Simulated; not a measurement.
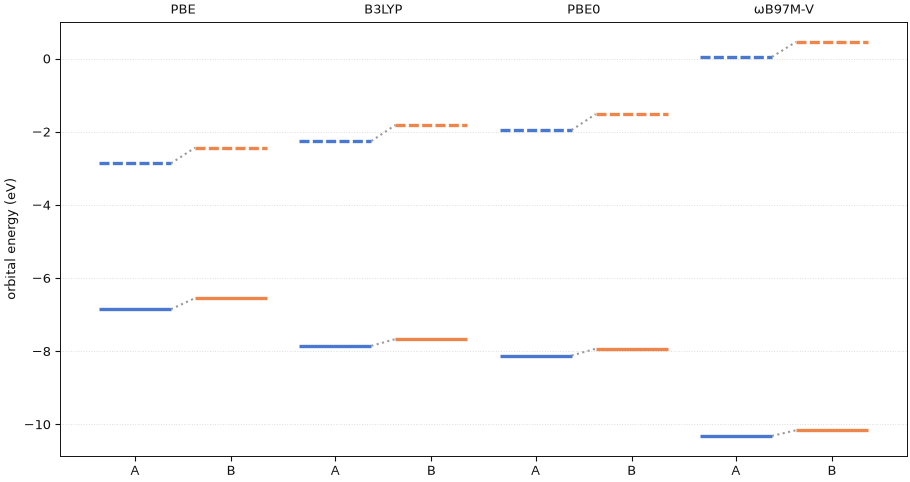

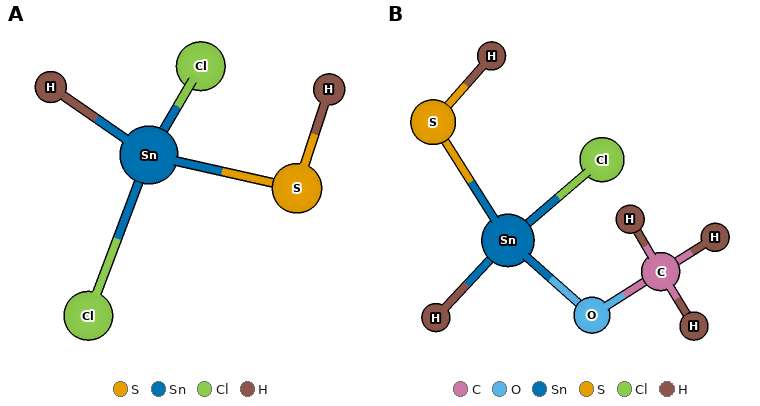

One change: A, SnH₂SCl₂ (SMILES [SH][SnH]([Cl])[Cl]), becomes B, CH₅ClOSSn (SMILES C[O][Sn@@H]([SH])[Cl]). Cl on Sn is replaced by CH₃O (bound through O). HOMO (solid) and LUMO (dashed) computed in def2-TZVPP at PBE0-D4/def2-TZVP geometries, both minima by their frequencies, gas phase. Empty levels above zero depend strongly on the basis.

**What does the change do to HOMO and LUMO?**

PBE: the HOMO rises by 0.30 eV, the LUMO rises by 0.43 eV, and the separation goes from 3.99 to 4.11 eV. B3LYP: the HOMO rises by 0.19 eV, the LUMO rises by 0.44 eV, and the separation goes from 5.60 to 5.85 eV. PBE0: the HOMO rises by 0.18 eV, the LUMO rises by 0.44 eV, and the separation goes from 6.16 to 6.42 eV. ωB97M-V: the HOMO rises by 0.15 eV, the LUMO rises by 0.41 eV, and the separation goes from 10.36 to 10.62 eV.

**Do the functionals agree on the effect?**

They agree on the direction for both levels; the HOMO shift lies between 0.15 and 0.30 eV and the LUMO shift between 0.41 and 0.44 eV, while the separations themselves differ by up to 6.5 eV between functionals.

Note: core potentials past krypton; spin-orbit coupling is left out, and with Sn it can shift these values; one conformer of each flexible molecule.
